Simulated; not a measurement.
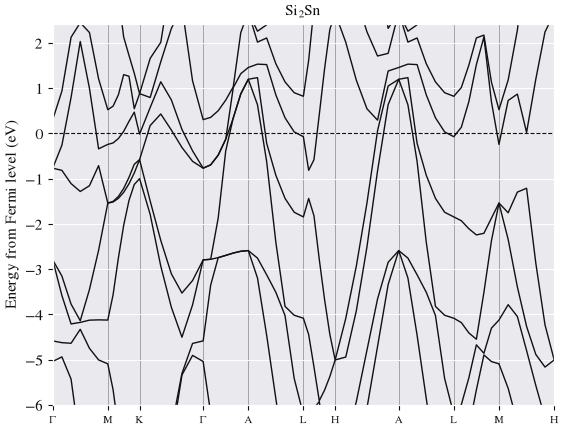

Band structure of Si2Sn, space group P6/mmm, 3 atoms in the cell, a structure borrowed from another compound. Level of theory: DFT with PBE, PAW plane waves, no spin polarisation, 10×10×8 k mesh, 420 eV cutoff, Fermi-Dirac smearing of 0.1 eV. Energies are counted from the Fermi level. The path runs straight from each named point to the next. The path has few k points, so lines between them are rough.

A metal: bands cross the Fermi level along this path. At L the nearest levels lie 0.07 eV below and 0.82 eV above the Fermi level.

The structure was built from a prototype or by substitution, so it need not be a known phase. The cell is at 25 GPa in this functional.

Timing: the run behind this (3 atoms in its input) needed 18 s on one thread (processor not recorded). The program was a development build.
